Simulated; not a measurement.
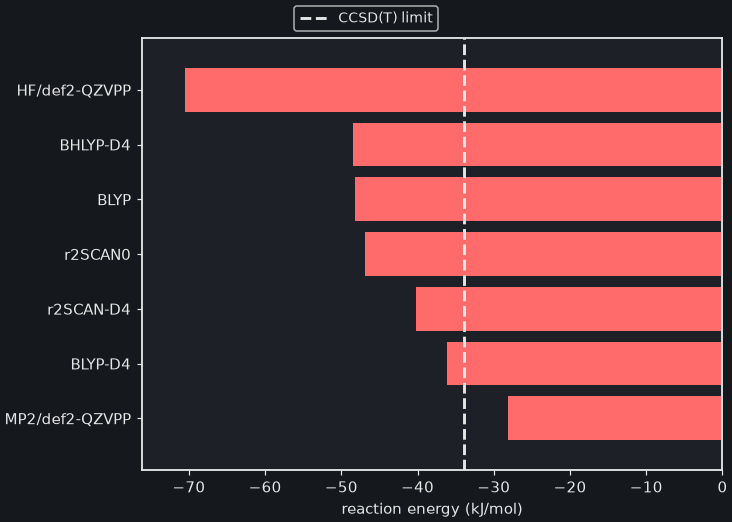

Electronic reaction energy of CH₄ClFSn ([F][SnH2][CH2]Cl) + H₂ ([H][H]) → SnH₃F ([F][SnH3]) + CH₃Cl (CCl) (SMILES in brackets) at several levels (functionals in def2-TZVPP unless a basis is named), isolated molecules at PBE0-D4 triple-zeta geometries, minima by their frequencies, no zero-point or thermal terms. The line is frozen-core CCSD(T) at the basis limit (MP2 extrapolated from triple and quadruple zeta, plus CCSD(T) less MP2 in a smaller set). No dispersion term is added to BLYP and r2SCAN0. The distance of MP2/def2-QZVPP to the limit includes basis error. Core potentials past Kr. The limit lies 6.1 kJ/mol from CCSD(T)/def2-TZVPP, so the line itself is uncertain by a part of that.

Question: Which level comes closest to the line (CCSD(T) limit), and which misses most?

Answer: Closest BLYP-D4 (−36.1 kJ/mol), against −33.9 kJ/mol; farthest HF/def2-QZVPP (−70.5 kJ/mol).

Question: What range do the values span, the line included?

Answer: From −70.5 kJ/mol (HF/def2-QZVPP) to −28.2 kJ/mol (MP2/def2-QZVPP).

Known limits of this run: outer-core shells are correlated without core-valence functions, which makes the correlated values less sure; spin-orbit coupling is left out, and with Sn it can shift these values; one conformer of each flexible molecule.
